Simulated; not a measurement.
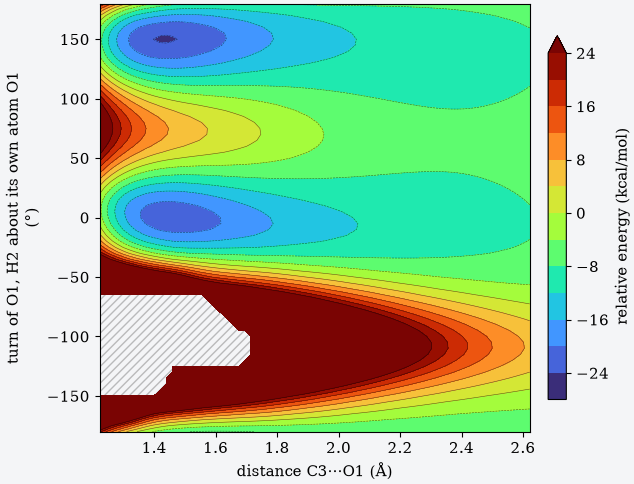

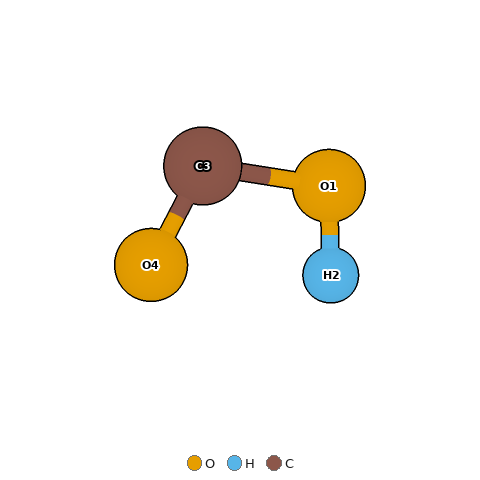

Energy landscape of CHO2, charge −1. 
- The turn is about an axis along (−0.83, 0.55, 0.02) in the frame of the relaxed pair, normal to the line between the partners.
- The first coordinate is: distance C3···O1; the second: turn of O1, H2 about its own atom O1.
- The scan uses a 15 × 15 grid. At 17 points there is no value (left out of the scan, as a rule where atoms come close).
- Points are written as (first, second).
- All energies are given in kcal/mol relative to the ion and the molecule far apart, frozen as in the relaxed pair, each in its own basis (no counterpoise correction).
- All numbers below come from RHF/def2-TZVPD.

The picture shows filled contours, one colour for all values above the top of the scale, hatched blanks where no value was computed. Between grid points the surface is interpolated. The second picture is the structure at the lowest point.

**What does the map say about the system?**

The lowest grid point is at (1.464 Å, 156°), −24 kcal/mol from the ion and the molecule far apart, frozen as in the relaxed pair, each in its own basis (no counterpoise correction). There is a further well near (1.464 Å, 12°) (3.0 kcal/mol above the lowest at that grid point). The highest grid point, (1.464 Å, −132°), lies 237 kcal/mol above the lowest. On the interpolated surface the easiest way out of the lowest well to the well at about (1.46 Å, 0°) passes a barrier of about 17 kcal/mol, counted from the interpolated bottom of the well. Round the minimum the two coordinates are weakly coupled (coupling −0.05 in units of the two stiffnesses).

The values on the grid:

```tsv
second ↓, first →	1.222	1.257	1.314	1.384	1.464	1.553	1.649	1.752	1.861	1.976	2.096	2.221	2.350	2.484	2.622
156	−5	−12	−19	−23	−24	−22	−19	−17	−14	−13	−11	−10	−10	−9	−8
132	−2	−8	−15	−19	−19	−18	−16	−14	−13	−12	−11	−10	−10	−9	−8
108	16	9	2	−3	−5	−6	−7	−7	−8	−8	−9	−9	−9	−8	−8
84	31	24	16	10	6	3	1	−1	−3	−5	−6	−7	−8	−8	−7
60	28	22	14	8	5	3	1	−1	−3	−5	−6	−7	−7	−7	−7
36	11	5	−2	−6	−8	−8	−7	−7	−7	−8	−8	−8	−8	−8	−7
12	−3	−9	−16	−20	−21	−19	−17	−15	−13	−12	−11	−10	−9	−9	−8
−12	3	−5	−13	−18	−20	−20	−18	−16	−14	−13	−12	−11	−10	−9	−8
−36	35	26	15	7	1	−2	−4	−5	−6	−7	−7	−8	−8	−7	−7
−60	130	115	94	74	57	44	33	25	17	11	6	2	0	−2	−3
−84	–	–	–	–	–	–	144	98	67	45	30	20	12	7	3
−108	–	–	–	–	–	–	–	169	110	73	48	32	21	13	7
−132	–	–	–	–	213	158	116	84	60	42	29	19	12	7	3
−156	108	94	76	60	46	36	28	21	14	9	5	2	0	−2	−3
−180	21	13	3	−3	−7	−8	−8	−8	−8	−7	−7	−7	−7	−7	−7
```

The input of one point:

```yaml
crystal:
  periodic: [false, false, false]
  atoms:
    - { symbol: O, position_ang: [-0.174028, -0.234615, -0.732799] }
    - { symbol: H, position_ang: [-0.670733, -0.991528, -0.481378] }
    - { symbol: C, position_ang: [0.196154, 0.273256, 0.589444] }
    - { symbol: O, position_ang: [-0.243717, -0.421071, 1.456901] }
total_charge: -1
basis:
  gaussian: { orbitals: def2-TZVPD }
hamiltonian:
  xc: hf
output:
  forces: true
```

Time for the 208 points that were run: 3.6 min on 1 thread of Arm Neoverse V2 (shared host).
